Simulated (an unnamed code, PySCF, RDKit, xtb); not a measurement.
**Solving CuSi2H4F, step by step**

Given the formula CuSi2H4F and nothing else, which arrangement of the atoms is the most stable in the gas at 298.15 K, and what are its properties?

Plan: many cheap relaxations first (GFN2-xTB), then density-functional screening, relaxation at PBE0-D3(BJ)/def2-SVP, vibrations and a final energy. The numbers are computed, not measured.

7 further runs of the same task are left out: 7 set aside as unsound or not needed.

## (1) Possible bonding patterns

All bonding patterns within simple valence rules are listed by program: one Lewis structure each, at most two rings and one unusual centre or charged pair. O–O, O–halogen and N–halogen bonds and N–N–N chains are not drawn. That gives 7 candidates.

| label | SMILES | spin |
| --- | --- | --- |
| c006 | F[SiH+][Cu-][SiH3] | singlet |
| c036 | F[SiH2][Cu-][SiH2+] | singlet |
| c115 | [F][Cu-][SiH+][SiH3] | singlet |
| c493 | F[SiH2][SiH2][Cu] | singlet |
| c503 | F[Si@H]([SiH3])[Cu] | singlet |
| c625 | F[Si+]([SiH3])[CuH-] | singlet |
| c905 | F[SiH2][SiH+][CuH-] | singlet |

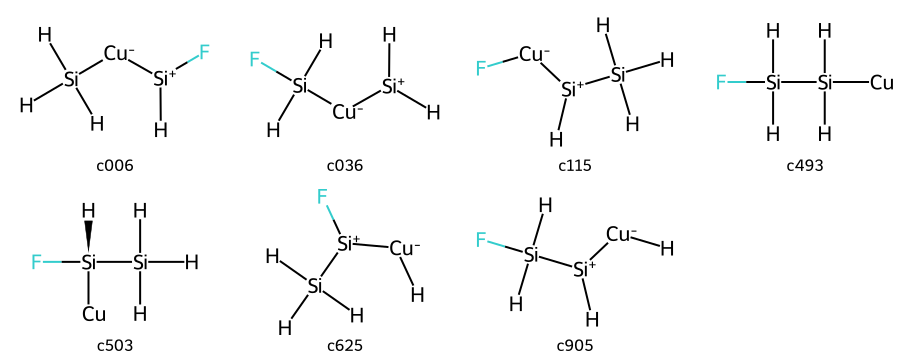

Structural formulas of the candidates.

Candidates are built by distance geometry, with a force field where one applies, in up to four conformers (letters a to d). 16 starts with atoms placed at random are added, to find patterns that the rules miss.

## (2) Cheap relaxation of all starts

All 30 starts are relaxed the same way. One of them, c797 (atoms placed at random), in full:

start.xyz

```xyz
8
c797
Cu     1.548300    -1.117820     0.221670
F      0.431860     1.903370    -0.322730
Si    -0.165150    -1.204110     1.462220
Si     1.612520     1.374710     0.408120
H      1.351650     0.997020    -0.945030
H      0.717060    -0.200870    -0.801440
H     -1.089110    -1.214390     0.646040
H     -0.034270    -2.400340    -0.265390
```

Started as:

```sh
xtb start.xyz --gfn 2 --opt
```

What it wrote, shortened:

```text
* xtb version 6.7.1
[...]
          :  # basis functions                  38          :
[...]
          :  # electrons                        30          :
[...]
          :  Hamiltonian                  GFN2-xTB          :
[...]
          :  net charge                          0          :
          :  unpaired electrons                  0          :
[...]
   *** convergence criteria satisfied after 17 iterations ***
[...]
   *** GEOMETRY OPTIMIZATION CONVERGED AFTER 77 ITERATIONS ***
[...]
   *** convergence criteria satisfied after 3 iterations ***
[...]
         ::                     SUMMARY                     ::
         :::::::::::::::::::::::::::::::::::::::::::::::::::::
         :: total energy             -14.148620292026 Eh    ::
         :: gradient norm              0.000775508942 Eh/a0 ::
         :: HOMO-LUMO gap              0.474239995616 eV    ::
         ::.................................................::
         :: SCC energy               -14.187266680632 Eh    ::
         :: -> isotropic ES            0.031090387313 Eh    ::
         :: -> anisotropic ES         -0.000838550878 Eh    ::
         :: -> anisotropic XC         -0.086068969370 Eh    ::
         :: -> dispersion             -0.006062170703 Eh    ::
         :: repulsion energy           0.038646388606 Eh    ::
         :: add. restraining           0.000000000000 Eh    ::
         :: total charge               0.000000000412 e     ::
         :::::::::::::::::::::::::::::::::::::::::::::::::::::
[...]
        15        1.9999           -0.3010461              -8.1919 (HOMO)
        16        0.0003           -0.2836181              -7.7176 (LUMO)
[...]
     #   Z          covCN         q      C6AA      α(0)
     1  29 Cu       1.800    -0.209   152.962    28.162
     2   9 F        0.711    -0.324    12.607     4.193
     3  14 Si       2.773     0.456   176.427    29.165
     4  14 Si       1.619     0.437   184.123    28.866
     5   1 H        0.915    -0.081     4.930     3.473
     6   1 H        0.852    -0.195    10.523     5.083
     7   1 H        0.909    -0.044     3.951     3.109
     8   1 H        0.910    -0.041     3.893     3.086
[...]
     #   Z sym  total        # sym  WBO       # sym  WBO       # sym  WBO
 ---------------------------------------------------------------------------
     1  29 Cu   2.178 --     3 Si   1.212     6 H    0.931
     2   9 F    1.132 --     4 Si   1.060
     3  14 Si   3.202 --     1 Cu   1.212     8 H    0.957     7 H    0.956
     4  14 Si   2.026 --     2 F    1.060     5 H    0.964
     5   1 H    0.994 --     4 Si   0.964
     6   1 H    0.962 --     1 Cu   0.931
     7   1 H    0.998 --     3 Si   0.956
     8   1 H    0.998 --     3 Si   0.957
 ---------------------------------------------------------------------------
[...]
molecular dipole:
                 x           y           z       tot (Debye)
 q only:       -0.932      -0.255       0.943
   full:       -1.096      -0.117       0.454       3.029
molecular quadrupole (traceless):
[...]
          | TOTAL ENERGY              -14.148620292026 Eh   |
          | GRADIENT NORM               0.000775508942 Eh/α |
          | HOMO-LUMO GAP               0.474239995616 eV   |
           -------------------------------------------------
[...]
```

## (3) Distinct minima at GFN2-xTB

30 of the 30 relaxations converged; 6 ended on a minimum already found. 24 distinct structures remain, the lowest 22 here:

```csv
label,start,SMILES after,spin,energy (kcal/mol),note
c905a,drawn,[F][SiH2][SiH][CuH] ‡,singlet,0.0,
c905c,drawn and random,[F][SiH2][SiH][CuH] ‡,singlet,0.1,
c071,random and drawn,[F][SiH2][SiH][CuH] ‡,singlet,0.1,
c625b,drawn,[F][Si]([SiH3])[CuH] ‡,singlet,0.6,
c905b,drawn,[F][SiH2][SiH][CuH] ‡,singlet,1.3,
c036a,drawn,[F][SiH2][Cu][SiH2] ‡,singlet,17.5,
c872,random,[CuH2].[F][SiH][SiH] ‡,singlet,23.4,loosely bound
c115c,drawn,[F][Cu][SiH][SiH3] ‡,singlet,29.1,
c008,random,[F][SiH].[SiH2][CuH] ‡,singlet,33.2,fell apart
c797,random,[F][SiH].[SiH2][CuH] ‡,singlet,33.2,fell apart
c503a,drawn,F[Si@H]([SiH3])[Cu],singlet,38.0,
c006a,drawn,F[Si@H]([SiH3])[Cu],singlet,38.3,bonds changed
c481,random,[F][SiH2]1[SiH][CuH]1 ‡,singlet,40.0,
c493a,drawn,F[SiH2][SiH2][Cu],singlet,40.1,
c939,random,[F][SiH][CuH].[SiH2] ‡,singlet,40.1,fell apart
c857,random,[F][Cu][SiH2].[SiH2] ‡,singlet,68.3,fell apart
c215,random,[F][SiH].[SiH][CuH2] ‡,singlet,70.5,fell apart
c135,random,[F][Si][CuH2].[SiH2] ‡,singlet,72.6,fell apart
c773,random,[FH].[SiH][SiH][CuH] ‡,singlet,78.1,fell apart
c324,random,[F][Cu][SiH][SiH].[H][H] ‡,singlet,78.3,fell apart
c941,random,[F][Cu][SiH][SiH].[H][H] ‡,singlet,78.5,fell apart
c187,random,[F][CuH][Si][SiH].[H][H] ‡,singlet,82.8,fell apart
```

‡ marks the bonded skeleton alone, with all bonds drawn single: no Lewis structure was assigned that passes a check against the bond lengths.

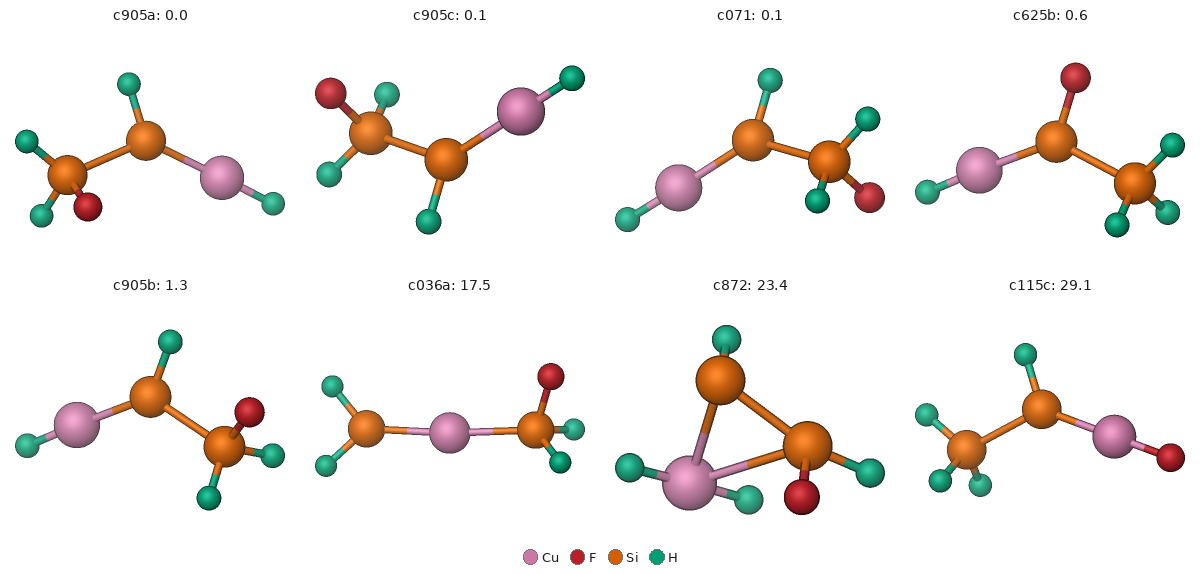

The 8 lowest minima that did not fall apart, with their GFN2-xTB energies in kcal/mol.

## (4) Second filter: single points

A choice of the minima (the low ones first, few conformers of a pattern, up to a cap) and the lowest that fell apart get a single point at r2SCAN-D4/def2-SVP on the tight-binding geometry, and one at HF/STO-3G for comparison. The lowest singlets are also tried as triplets at the same geometry (label ending in t). Within 40 kcal/mol but not screened, among others: c071, c905b. The first, c905a:

input.yaml

```yaml
crystal:
  periodic: [false, false, false]
  atoms:
    - {symbol: Cu, position_ang: [0.881171, 1.557728, 0.922204]}
    - {symbol: F, position_ang: [1.416438, -2.697597, -0.658390]}
    - {symbol: Si, position_ang: [0.140629, -1.971360, -1.343844]}
    - {symbol: Si, position_ang: [-0.328708, -0.200090, 0.144439]}
    - {symbol: H, position_ang: [0.645766, -1.572945, -2.657277]}
    - {symbol: H, position_ang: [-0.767192, -3.103792, -1.525916]}
    - {symbol: H, position_ang: [-1.737538, -0.638450, 0.434023]}
    - {symbol: H, position_ang: [1.708958, 2.768076, 1.420091]}
basis:
  gaussian:
    orbitals: def2-SVP
output:
  orbitals: {seedname: orbitals}
scf:
  lower_state_search: off
hamiltonian:
  xc: r2scan
  dispersion: d4
```

Started as:

```sh
dft run input.yaml --threads 1 --pin off --max-ram 2610MiB --events-out events.jsonl --progress --plain --runs-dir runs
```

What it wrote, shortened:

```text
Warning: RAYON_NUM_THREADS=1 ignored (pool sized by the plan → 1); use --threads N
Functional definition: r2SCAN
  name "r2SCAN"
[...]
1156 factors; their error is unknown
[...]
mean field -63160.75446013 eV, -2321.1149145127 hartree, gradient 4.9e-6 eV, S^2 0.000000; 0 other end points of the search recorded, 0 dependent functions left out
reference -63160.75447890 eV, -2321.1149152024 hartree; 35, 35 occupied and 66, 66 virtual orbitals, 1156 factors
Total energy: -63160.79887532 eV, -2321.1165467408 hartree
Checks for a lower state left out: stability, starts, cluster_reference, orbital_swaps, neighbouring_geometries, increment
```

Wall time 7.2 s (1 thread of AMD EPYC (Zen 3), shared host).

Relative energies in kcal/mol, each column from its lowest structure that stays in one piece:

```csv
label,SMILES,spin,GFN2-xTB,HF/STO-3G,r2SCAN-D4/def2-SVP
c503a,F[Si@H]([SiH3])[Cu],singlet,38.0,0.0,0.0
c006a,F[Si@H]([SiH3])[Cu],singlet,38.3,0.5,1.5
c036a,[F][SiH2][Cu][SiH2] ‡,singlet,17.5,12.7,25.7
c625b,[F][Si]([SiH3])[CuH] ‡,singlet,0.6,5.8,26.2
c115c,[F][Cu][SiH][SiH3] ‡,singlet,29.1,28.3,30.3
c905a,[F][SiH2][SiH][CuH] ‡,singlet,0.0,12.9,36.3
c905c,[F][SiH2][SiH][CuH] ‡,singlet,0.1,12.8,36.5
c036at,[F][SiH2][Cu][SiH2] ‡,triplet,–,–,51.3
c503at,F[Si@H]([SiH3])[Cu],triplet,–,–,55.7
c872,[CuH2].[F][SiH][SiH] ‡,singlet,23.4,52.9,66.4
c008,[F][SiH].[SiH2][CuH] ‡,singlet,33.2,67.0,70.4
```

‡ marks the bonded skeleton alone, with all bonds drawn single: no Lewis structure was assigned that passes a check against the bond lengths.

Measured from c503a, GFN2-xTB misplaces c872 by 81 kcal/mol against r2SCAN-D4/def2-SVP, so minima dropped on its energies alone could hide the lowest isomer.

## (5) Third filter: density-functional geometries

3 candidates are relaxed at PBE0-D3(BJ)/def2-SVP (chosen among the lowest in one piece). The first, c503a:

input.yaml

```yaml
crystal:
  periodic: [false, false, false]
  atoms:
    - symbol: Cu
      position_ang: [2.448015, 1.275026, -0.857183]
    - symbol: F
      position_ang: [2.058286, -1.928866, -0.591623]
    - symbol: Si
      position_ang: [1.317857, -0.532686, -0.095347]
    - symbol: Si
      position_ang: [-0.903890, -0.946042, -0.646444]
    - symbol: H
      position_ang: [1.385364, -0.830762, 1.359687]
    - symbol: H
      position_ang: [-1.726874, 0.158519, -0.134131]
    - symbol: H
      position_ang: [-1.109058, -0.933085, -2.101477]
    - symbol: H
      position_ang: [-1.543034, -2.177805, -0.175237]
basis:
  gaussian:
    orbitals: def2-SVP
hamiltonian:
  xc: pbe0
  dispersion: d3bj
scf:
  lower_state_search: off
relax:
  f_tol: 0.003
```

Started as:

```sh
dft run input.yaml --threads 1 --pin off --max-ram 2610MiB --events-out events.jsonl --progress --plain --runs-dir runs
```

What it wrote, shortened:

```text
Warning: RAYON_NUM_THREADS=1 ignored (pool sized by the plan → 1); use --threads N
[...]
Functional definition: PBE0
  name "PBE0"
[...]
1079 factors; integrals over basis functions are off by at most 3.3e-4 eV
[...]
mean field -63149.41839856 eV, -2320.6983219340 hartree, gradient 3.5e-6 eV, S^2 0.000000; 0 other end points of the search recorded, 0 dependent functions left out
[...]
reference -63149.41843843 eV, -2320.6983233991 hartree; 35, 35 occupied and 66, 66 virtual orbitals, 1079 factors
relax step   1: F+E_penalty+E_count = -63149.59030842 eV  Δ(F+E_penalty+E_count) = +0.000e0 eV  max|allowed force component| = 8.369e-1 eV/Å  Δτ_max = 0.0000 Å  (17 SCF iters, accepted)
[...]
relax step   3: F+E_penalty+E_count = -63149.77000448 eV  Δ(F+E_penalty+E_count) = -7.562e-2 eV  max|allowed force component| = 6.548e-1 eV/Å  Δτ_max = 0.1583 Å  (22 SCF iters, accepted)
[...]
Total energy: -63149.79787879 eV, -2320.7122675752 hartree
Atom 0 at     2.113442     1.242358    -0.883469 Å, force    -0.000344    -0.000933     0.000305 eV/Å
Atom 1 at     2.169310    -2.001046    -0.622684 Å, force     0.000427    -0.000236    -0.000821 eV/Å
Atom 2 at     1.352137    -0.688178    -0.056421 Å, force    -0.000357     0.000104    -0.002138 eV/Å
Atom 3 at    -0.898451    -0.918191    -0.672158 Å, force     0.001065     0.000279     0.000176 eV/Å
Atom 4 at     1.424402    -0.778620     1.440663 Å, force    -0.000193     0.000983     0.002634 eV/Å
Atom 5 at    -1.628217     0.268517    -0.115679 Å, force     0.000014    -0.000114     0.000338 eV/Å
Atom 6 at    -1.039457    -0.879503    -2.161921 Å, force    -0.000216     0.000125    -0.000362 eV/Å
Atom 7 at    -1.566501    -2.161037    -0.170086 Å, force    -0.000395    -0.000206    -0.000131 eV/Å
Dipole moment:     0.195496     0.809511    -0.143454 e Å
Checks for a lower state left out: stability, starts, cluster_reference, orbital_swaps, neighbouring_geometries, increment
```

Wall time 84 s (1 thread of AMD EPYC (Zen 3), shared host).

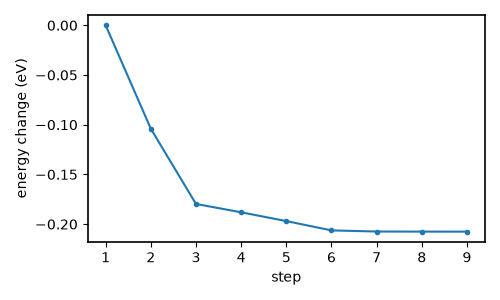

Energy along the run, all evaluated steps.

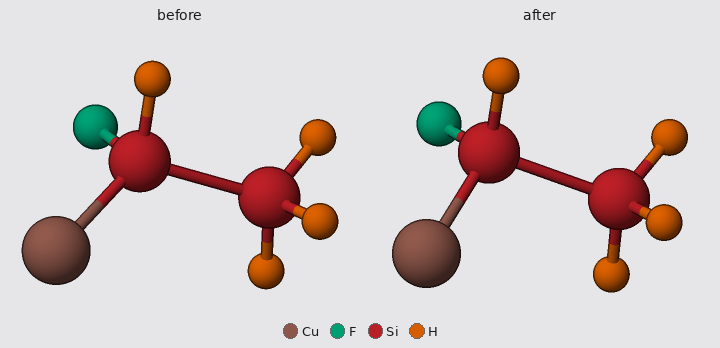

Before and after, at one scale.

After the run. Bond lengths: Cu1–Si3 2.234 Å, F2–Si3 1.647 Å, Si3–Si4 2.345 Å, Si3–H5 1.502 Å, Si4–H6 1.500 Å, Si4–H7 1.497 Å, Si4–H8 1.498 Å. Some angles: Cu1–Si3–F2 113.1°, Cu1–Si3–Si4 108.3°, F2–Si3–Si4 107.9°, Cu1–Si3–H5 113.9°, F2–Si3–H5 105.7°, Si4–Si3–H5 107.6°, Si3–Si4–H6 107.0°, Si3–Si4–H7 110.4°, Si3–Si4–H8 114.9°, H6–Si4–H7 107.6°.

## (6) After refinement

| label | spin | r2SCAN-D4/def2-SVP (kcal/mol) | PBE0-D3(BJ)/def2-SVP, relaxed (kcal/mol) | time | note |
| --- | --- | --- | --- | --- | --- |
| c036a | singlet | 25.7 | 0.0 | 6 min | rearranged to F[SiH2][SiH2][Cu] |
| c006a | singlet | 1.5 | 3.2 | 2.7 min | same minimum as c503a |
| c503a | singlet | 0.0 | 3.2 | 84 s |  |

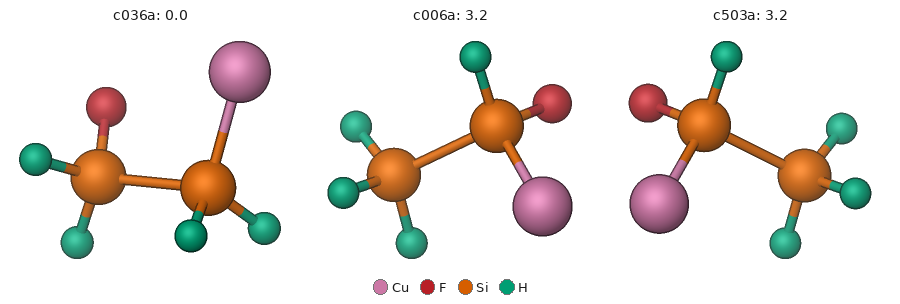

The relaxed structures, with energies at PBE0-D3(BJ)/def2-SVP in kcal/mol.

## (7) Harmonic analysis of the finalists

The lowest few in one piece go on as finalists. Harmonic vibrations at PBE0-D3(BJ)/def2-SVP test each finalist and give the zero-point energy and the thermal terms. The first, c036a:

input.yaml

```yaml
crystal:
  periodic: [false, false, false]
  atoms:
    - {symbol: Cu, position_ang: [-1.612519, 2.465279, -2.381097]}
    - {symbol: F, position_ang: [0.096120, 1.222318, 0.677291]}
    - {symbol: Si, position_ang: [0.321168, 0.075310, -0.472395]}
    - {symbol: Si, position_ang: [-1.376558, 0.270475, -2.062976]}
    - {symbol: H, position_ang: [1.649524, 0.345792, -1.106998]}
    - {symbol: H, position_ang: [0.400685, -1.234564, 0.245489]}
    - {symbol: H, position_ang: [-0.917122, -0.492385, -3.273052]}
    - {symbol: H, position_ang: [-2.611626, -0.414380, -1.554193]}
basis:
  gaussian: {orbitals: def2-SVP}
scf: {lower_state_search: off}
hamiltonian: {xc: pbe0, dispersion: d3bj}
phonons: {}
```

Started as:

```sh
dft run input.yaml --threads 1 --pin off --max-ram 2610MiB --events-out events.jsonl --progress --plain --runs-dir runs
```

What it wrote, shortened:

```text
Warning: RAYON_NUM_THREADS=1 ignored (pool sized by the plan → 1); use --threads N
[... 2 set-up lines as earlier in the session ...]
[...]
1079 factors; integrals over basis functions are off by at most 3.7e-4 eV
[...]
mean field -63149.75827722 eV, -2320.7108122445 hartree, gradient 3.3e-6 eV, S^2 0.000000; 0 other end points of the search recorded, 0 dependent functions left out
[...]
reference -63149.75831589 eV, -2320.7108136653 hartree; 35, 35 occupied and 66, 66 virtual orbitals, 1079 factors
[...]
1079 factors; integrals over basis functions are off by at most 3.7e-4 eV
mean field -63149.75825439 eV, -2320.7108114054 hartree, gradient 1.6e-6 eV, S^2 0.000000; 0 other end points of the search recorded, 0 dependent functions left out
[...]
reference -63149.75829305 eV, -2320.7108128262 hartree; 35, 35 occupied and 66, 66 virtual orbitals, 1079 factors
[...]
Atom 1 at     0.096120     1.222318     0.677291 Å, force    -0.000389    -0.000928    -0.000905 eV/Å
Atom 2 at     0.321168     0.075310    -0.472395 Å, force     0.001039    -0.000130     0.000400 eV/Å
Atom 3 at    -1.376558     0.270475    -2.062976 Å, force    -0.000453     0.000846    -0.000111 eV/Å
Atom 4 at     1.649524     0.345792    -1.106998 Å, force     0.000211    -0.000115     0.000121 eV/Å
Atom 5 at     0.400685    -1.234564     0.245489 Å, force    -0.000333     0.000957    -0.000491 eV/Å
Atom 6 at    -0.917122    -0.492385    -3.273052 Å, force     0.000437    -0.000206     0.000845 eV/Å
Atom 7 at    -2.611626    -0.414380    -1.554193 Å, force    -0.000359     0.000249    -0.000162 eV/Å
Dipole moment:    -0.175129     0.545355    -0.400723 e Å
Vibrations: 32.90 69.85 183.18 329.98 359.85 439.62 473.15 613.23 652.05 747.01 844.11 892.73 904.73 947.91 2183.59 2193.42 2215.57 2222.41 cm⁻¹, zero-point energy 1.010799 eV
Checks for a lower state left out: stability, starts, cluster_reference, orbital_swaps, neighbouring_geometries, increment
```

Run time: 6 min. Hardware: 1 thread of AMD EPYC (Zen 3), shared host.

## (8) Thermal terms of the finalists

At 298.15 K and 1 atm, ideal gas, rigid rotor and harmonic oscillator:

```
label               SMILES     spin  point group  lowest mode (cm⁻¹)  zero-point (kcal/mol)  G − E (kcal/mol)
c036a    F[SiH2][SiH2][Cu]  singlet           C1                  33                   23.3               2.0
c503a  F[Si@H]([SiH3])[Cu]  singlet           C1                  74                   23.1               2.2
```

Chiral structures get −RT ln 2 for their mirror image.

## (9) The final energy

Each finalist gets a single point at CCSD(T)/def2-SVP + MP2/def2-TZVPP - MP2/def2-SVP.

c036a, CCSD(T)/def2-SVP:

input.yaml: that of step 7 with these lines changed.

```diff
@@ -13,4 +13,2 @@
   gaussian: {orbitals: def2-SVP}
-scf: {lower_state_search: off}
-hamiltonian: {xc: pbe0, dispersion: d3bj}
-phonons: {}
+correlation: {method: ccsd_t, frozen_orbitals: {Cu: 5, H: 0, F: 1, Si: 5}}
```

Started as:

```sh
dft run input.yaml --threads 1 --pin off --max-ram 2610MiB --events-out events.jsonl --progress --plain --runs-dir runs
```

What it wrote, shortened:

```text
Warning: RAYON_NUM_THREADS=1 ignored (pool sized by the plan → 1); use --threads N
Functional definition: HF
  name "HF"
[...]
1016 factors; integrals over basis functions are off by at most 1.1e-3 eV
[...]
mean field -63079.10125677 eV, -2318.1142146356 hartree, gradient 2.6e-6 eV, S^2 0.000000; 0 other end points of the search recorded, 0 dependent functions left out
16 core orbitals not correlated, not the lowest: weight in the atoms' cores, before any rotation towards them, 1.000 or more for the frozen orbitals, at most 0.000 for the correlated occupied ones
reference -63079.10125677 eV, -2318.1142146356 hartree; 19, 19 occupied and 66, 66 virtual orbitals, 1016 factors
second order -21.02709431 eV of doubles, -0.00000000 eV of singles
cycle   1  -19.80622885 eV  change     1.2e0 eV  update   1.8e-1
[...]
cycle  14  -20.93421670 eV  change    3.5e-5 eV  update   2.9e-5
perturbative correction -0.72682796 eV, -0.0267104350 hartree
Total energy: -63100.76230143 eV, -2318.9102433446 hartree
```

Run time: 43 s. Hardware: 1 thread of AMD EPYC (Zen 3), shared host.

## (10) c036a at MP2/def2-TZVPP

input.yaml: that of step 9 with these lines changed.

```diff
@@ -12,3 +12,8 @@
 basis:
-  gaussian: {orbitals: def2-SVP}
-correlation: {method: ccsd_t, frozen_orbitals: {Cu: 5, H: 0, F: 1, Si: 5}}
+  gaussian:
+    orbitals: def2-TZVPP
+magnetization:
+  spin_polarized: false
+correlation:
+  method: mp2
+  frozen_orbitals: {Cu: 5, H: 0, F: 1, Si: 5}
```

Started as:

```sh
dft run input.yaml --threads 1 --pin off --max-ram 2610MiB --events-out events.jsonl --progress --plain --runs-dir runs
```

What it wrote:

```text
Warning: RAYON_NUM_THREADS=1 ignored (pool sized by the plan → 1); use --threads N
[... 2 set-up lines as earlier in the session ...]
  exchange = exact_x
  correlation = 0
1452 factors; integrals over basis functions are off by at most 6.7e-4 eV
mean field evaluation 1: about -63088.5505 eV, gradient 7.0e1 eV
mean field evaluation 2: about -63088.7365 eV, gradient 7.0e1 eV
mean field evaluation 4: about -63094.3915 eV, gradient 7.8e0 eV
mean field evaluation 8: about -63094.5760 eV, gradient 1.0e0 eV
mean field evaluation 16: about -63094.5830 eV, gradient 2.0e-6 eV
mean field -63094.58295268 eV, -2318.6831564667 hartree, gradient 2.0e-6 eV, S^2 0.000000; 0 other end points of the search recorded, 0 dependent functions left out
16 core orbitals not correlated, not the lowest: weight in the atoms' cores, before any rotation towards them, 1.000 or more for the frozen orbitals, at most 0.000 for the correlated occupied ones
reference -63094.58295268 eV, -2318.6831564667 hartree; 19, 19 occupied and 200, 200 virtual orbitals, 1452 factors
second order -37.17386697 eV of doubles, -0.00000000 eV of singles
Total energy: -63131.75681965 eV, -2320.0492708803 hartree
```

It took 25 s on 1 thread of AMD EPYC (Zen 3), shared host; peak memory 0.53 GiB.

(Part 1 of 2 ends here.)
